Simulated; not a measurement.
# 1T-SnO₂ monolayer: electron bands in an electric field

1T-SnO₂ monolayer, with a = 3.215 Å in the plane. Computed with PBE (a plane-wave cutoff of 420 eV and 18 × 18 × 1 k-points). The field stands at right angles to the layer. Each panel has its zero at its own valence-band top.

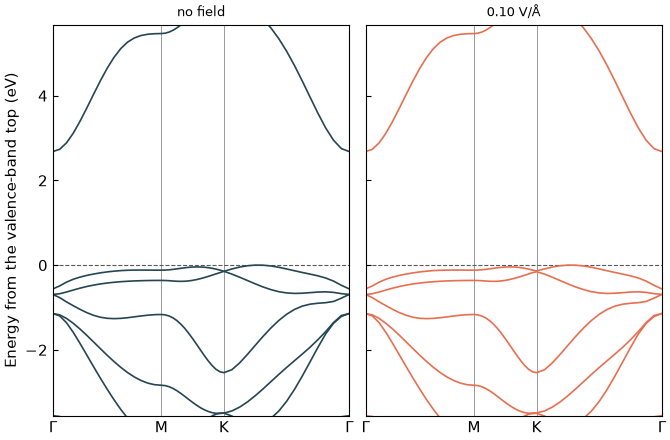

```
   field  gap on the path (eV)  smallest vertical gap (eV)                                     valence top  conduction bottom
no field                  2.68                        3.23  between K and Γ (about 25 % of the way from K)                  Γ
0.10 V/Å                  2.68                        3.23  between K and Γ (about 25 % of the way from K)                  Γ
```

The gap on this path changes by less than 0.01 eV. Gaps from PBE tend to fall short of measured ones, often by a third or more. Spin–orbit coupling is left out.

Run times and hardware (PBE-D3(BJ), SnO2, 3 atoms, k-mesh 18×18×1, cutoff 420 eV), all on 2 threads of Arm Neoverse V1, shared host:

| run | wall time |
| --- | --- |
| SCF, bands and DOS | 11 s |
| SCF and bands | 11 s |
